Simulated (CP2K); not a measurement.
# MNDO run of CH5F2PSi (SMILES FC(F)[SiH2]P)

Aim: the vertical electron affinity of CH5F2PSi at MNDO, from 2 runs. 

The calculation is run with CP2K 2026.2.

4 further runs of the same task are left out: 2 that didn't finish, 2 set aside as unsound or not needed.

## (1) The structure to begin with

CH5F2PSi: 10 atoms, total charge 0, spin state singlet. As SMILES, `FC(F)[SiH2]P`. Geometry: relaxed at GFN2-xTB. This is one conformer, not always the lowest.

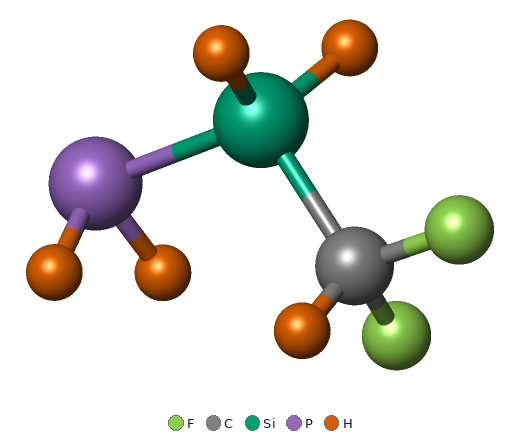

Viewed from a chosen angle; fluorine green, carbon grey, silicon teal, phosphorus purple, hydrogen orange.

## (2) Energy and gradient at MNDO

job.inp reads:

```
&GLOBAL
 PROJECT_NAME job
 RUN_TYPE ENERGY_FORCE
 PRINT_LEVEL MEDIUM
&END GLOBAL

&FORCE_EVAL
 METHOD Quickstep
 &DFT
  CHARGE 0
  MULTIPLICITY 1
  &QS
   METHOD MNDO
   EPS_DEFAULT 1.0E-10
   &SE
    &COULOMB
     CUTOFF [angstrom] 50
     RC_RANGE [angstrom] 0
    &END COULOMB
    &EXCHANGE
     CUTOFF [angstrom] 50
     RC_RANGE [angstrom] 0
    &END EXCHANGE
   &END SE
  &END QS
  &POISSON
   PERIODIC NONE
   POISSON_SOLVER ANALYTIC
  &END POISSON
  &SCF
   SCF_GUESS ATOMIC
   EPS_SCF 1.0E-07
   MAX_SCF 40
   &OT ON
    MINIMIZER DIIS
    PRECONDITIONER FULL_ALL
   &END OT
   &OUTER_SCF
    EPS_SCF 1.0E-07
    MAX_SCF 5
   &END OUTER_SCF
  &END SCF
  &PRINT
   &MOMENTS
    PERIODIC F
    REFERENCE COM
    MAX_MOMENT 1
   &END MOMENTS
   &MO_CUBES
    NLUMO 5
    NHOMO -1
    WRITE_CUBE F
   &END MO_CUBES
   &HIRSHFELD OFF
   &END HIRSHFELD
  &END PRINT
 &END DFT
 &SUBSYS
  &CELL
   ABC [angstrom] 15.5 16.4 15.8
   PERIODIC NONE
  &END CELL
  &COORD
   F      0.324790    -2.200740     1.059240
   C      0.464590    -0.866930     0.834850
   F     -0.040160    -0.244400     1.938460
   Si    -0.524880    -0.316070    -0.749990
   P     -0.365890     1.901920    -1.015720
   H      1.544620    -0.658790     0.821450
   H     -1.907910    -0.719680    -0.511570
   H      0.100740    -1.042020    -1.855140
   H      1.011050     1.949600    -0.839090
   H     -0.606940     2.197110     0.317500
  &END COORD
  &TOPOLOGY
   &CENTER_COORDINATES
   &END CENTER_COORDINATES
  &END TOPOLOGY
 &END SUBSYS
 &PRINT
  &FORCES ON
  &END FORCES
 &END PRINT
&END FORCE_EVAL
```

Launch:

```sh
$ OMP_NUM_THREADS=1 cp2k.psmp -i job.inp > job.out 2>&1
```

The program printed:

```text
CP2K| version string:                                       CP2K version 2026.2
[...]
 GLOBAL| Method name                                                        CP2K
[...]
 GLOBAL| Run type                                                   ENERGY_FORCE
[...]
                             - Atoms:                                         10
[...]
                             - Spherical basis functions:                     25
[...]
 Number of electrons:                                                         32
[...]
     1 OT DIIS     0.15E+00    0.0     0.33789871       -45.9149730131 -4.59E+01
[...]
    11 OT DIIS     0.15E+00    0.0     0.00000007       -51.5054174994 -7.74E-12
  *** SCF run converged in    11 steps ***
  Core-core repulsion energy [eV]:                           2330.24281601329812
  Core Hamiltonian energy [eV]:                             -2293.52486754110032
  Two-electron integral energy [eV]:                        -2876.50326948084694
  Electronic energy [eV]:                                   -3731.77650228152379
  Total energy [eV]:                                        -1401.53368626822544
  Atomic reference energy [eV]:                              1397.52175879890547
  Heat of formation [kcal/mol]:                               -92.51725263448729
[...]
 SE_DIPOLE| Moment [Debye]         -1.01412723       0.41404104       1.22406240
 SE_DIPOLE| Derivative [a.u.]       0.00000000       0.00000000       0.00000000
 *** WARNING in qs_scf_post_se.F:140 :: Printing of MO cube files not ***
 *** implemented for Semi-Empirical method.                           ***
 ENERGY| Total FORCE_EVAL ( QS ) energy [hartree]            -51.505417499395143
 FORCES| Atomic forces [hartree/bohr]
 FORCES|   Atom     x               y               z               |f|
 FORCES|      1 -2.14237282E-03  1.55681721E-03  2.04008087E-04   2.65613637E-03
 FORCES|      2 -3.28416251E-02 -1.09063099E-04 -3.27902714E-03   3.30050944E-02
 FORCES|      3  2.76583761E-04 -3.83001972E-03 -4.84029238E-04   3.87037904E-03
 FORCES|      4 -3.64600769E-03 -1.27596099E-02 -7.09524428E-03   1.50480400E-02
 FORCES|      5  2.43517637E-02 -2.81624806E-02  3.77853917E-02   5.30459191E-02
 FORCES|      6  2.27576848E-02  8.10488422E-03 -9.01632961E-03   2.57855689E-02
 FORCES|      7  2.97692616E-02  1.18118055E-02 -8.00866466E-03   3.30131245E-02
 FORCES|      8 -1.44587052E-02  1.95928999E-02  2.28150594E-02   3.33685903E-02
 FORCES|      9 -2.29900462E-02  2.95716846E-03 -8.65749289E-03   2.47434689E-02
 FORCES|     10 -1.07653679E-03  8.37598114E-04 -2.42636714E-02   2.43019804E-02
 FORCES| Sum    -8.60422844E-16  5.55111512E-17  8.60422844E-16
 FORCES| Total atomic force                                       1.21808720E-15
[...]
```

Run time: 0.66 s. Hardware: 1 thread of Arm Neoverse V1, shared host.

## (3) The doublet anion, same level

calc.inp reads:

```
&GLOBAL
    PROJECT_NAME calc
    RUN_TYPE ENERGY_FORCE
    PRINT_LEVEL MEDIUM
&END GLOBAL

&FORCE_EVAL
    METHOD QUICKSTEP
    &DFT
        CHARGE -1
        MULTIPLICITY 2
        UKS T
        &QS
            METHOD MNDO
            EPS_DEFAULT 1.0E-10
            &SE
                &COULOMB
                    CUTOFF [angstrom] 50
                    RC_RANGE [angstrom] 0
                &END COULOMB
                &EXCHANGE
                    CUTOFF [angstrom] 50
                    RC_RANGE [angstrom] 0
                &END EXCHANGE
            &END SE
        &END QS
        # no periodic images
        &POISSON
            PERIODIC NONE
            POISSON_SOLVER ANALYTIC
        &END POISSON
        &SCF
            SCF_GUESS ATOMIC
            EPS_SCF 1.0E-07
            MAX_SCF 150
            ADDED_MOS 4
            &DIAGONALIZATION
                ALGORITHM STANDARD
            &END DIAGONALIZATION
            &MIXING
                METHOD DIRECT_P_MIXING
                ALPHA 0.4
            &END MIXING
        &END SCF
        &PRINT
            &MOMENTS
                PERIODIC F
                REFERENCE COM
                MAX_MOMENT 1
            &END MOMENTS
            &MO ON
                ENERGIES T
                OCCUPATION_NUMBERS T
                NDIGITS 6
                &EACH
                    QS_SCF 0
                &END EACH
                ADD_LAST NUMERIC
            &END MO
            &HIRSHFELD OFF
            &END HIRSHFELD
        &END PRINT
    &END DFT
    &SUBSYS
        &CELL
            ABC 15.5 16.4 15.8
            PERIODIC NONE
        &END CELL
        &COORD
            F      0.324790    -2.200740     1.059240
            C      0.464590    -0.866930     0.834850
            F     -0.040160    -0.244400     1.938460
            Si    -0.524880    -0.316070    -0.749990
            P     -0.365890     1.901920    -1.015720
            H      1.544620    -0.658790     0.821450
            H     -1.907910    -0.719680    -0.511570
            H      0.100740    -1.042020    -1.855140
            H      1.011050     1.949600    -0.839090
            H     -0.606940     2.197110     0.317500
        &END COORD
        &TOPOLOGY
            &CENTER_COORDINATES
            &END CENTER_COORDINATES
        &END TOPOLOGY
    &END SUBSYS
    &PRINT
        &FORCES ON
        &END FORCES
    &END PRINT
&END FORCE_EVAL
```

Launch:

```sh
$ OMP_NUM_THREADS=1 cp2k.psmp calc.inp > calc.out
```

The program printed:

```text
CP2K| version string:                                       CP2K version 2026.2
[...]
 GLOBAL| Method name                                                        CP2K
[...]
 GLOBAL| Run type                                                   ENERGY_FORCE
[...]
                             - Atoms:                                         10
[...]
                             - Spherical basis functions:                     25
[...]
 Number of electrons:                                                         17
[...]
     1 P_Mix/Diag. 0.40E+00    0.0     0.46505619       -46.0161045152 -4.60E+01
[...]
    51 DIIS/Diag.  0.57E-07    0.0     0.00000009       -51.5371125255 -8.53E-14
  *** SCF run converged in    51 steps ***
  Core-core repulsion energy [eV]:                           2330.24281601329812
  Core Hamiltonian energy [eV]:                             -2323.00600819689726
  Two-electron integral energy [eV]:                        -2819.26591921397812
  Electronic energy [eV]:                                   -3732.63896780388632
  Total energy [eV]:                                        -1402.39615179058774
  Atomic reference energy [eV]:                              1397.52175879890547
  Heat of formation [kcal/mol]:                              -112.40618164208603
[...]
 SE_DIPOLE| Moment [Debye]         -1.97868333       3.53954393      -2.66434649
 SE_DIPOLE| Derivative [a.u.]       0.00000000       0.00000000       0.00000000
 ENERGY| Total FORCE_EVAL ( QS ) energy [hartree]            -51.537112525524790
 FORCES| Atomic forces [hartree/bohr]
 FORCES|   Atom     x               y               z               |f|
 FORCES|      1 -8.16837406E-05 -9.32754688E-03  7.83883060E-03   1.21842960E-02
 FORCES|      2 -3.66757872E-02  4.17543769E-03 -1.20614907E-02   3.88333259E-02
 FORCES|      3  1.49382067E-03 -6.80570441E-03  5.61500152E-03   8.94859513E-03
 FORCES|      4 -4.47730446E-05 -3.55116921E-03 -6.78831281E-03   7.66120083E-03
 FORCES|      5  2.44519594E-02 -3.23828227E-03  3.26929211E-02   4.09537774E-02
 FORCES|      6  2.35698303E-02  7.30707175E-03 -7.36401216E-03   2.57518713E-02
 FORCES|      7  2.38405615E-02  1.71192761E-03 -6.55089220E-03   2.47834069E-02
 FORCES|      8 -1.32378148E-02  7.29715311E-03  1.93162022E-02   2.45276140E-02
 FORCES|      9 -2.22902665E-02  2.48161786E-03 -8.49496042E-03   2.39828847E-02
 FORCES|     10 -1.02584661E-03 -5.05052532E-05 -2.42032871E-02   2.42250700E-02
 FORCES| Sum    -3.19189120E-16 -9.29811783E-16 -1.94289029E-16
 FORCES| Total atomic force                                       1.00208776E-15
[...]
```

It took 0.36 s on 1 thread of Arm Neoverse V1, shared host.

## (4) What came out

Level: MNDO.

```
                                                   quantity            value
                             singlet CH5F2PSi: total energy     -51.50542 Eh
                            singlet CH5F2PSi: dipole moment           1.64 D
singlet CH5F2PSi: heat of formation at this unrelaxed shape   -92.5 kcal/mol
                 singlet CH5F2PSi: largest force on an atom       2.728 eV/Å
                                doublet anion: total energy     -51.53711 Eh
          doublet anion: HOMO energy (highest over α and β)         -1.07 eV
           doublet anion: LUMO energy (lowest over α and β)          6.20 eV
   doublet anion: heat of formation at this unrelaxed shape  -112.4 kcal/mol
                    doublet anion: largest force on an atom       2.106 eV/Å
          vertical electron affinity (to the doublet anion)         0.862 eV
```

**Reading.** At fixed nuclei the extra electron is bound by 0.86 eV (83.2 kJ/mol). The largest force (singlet CH5F2PSi) is 2.73 eV/Å: the shape isn't a stationary point for this species at this level. A minimal valence basis can't be trusted even for the sign of an electron affinity.
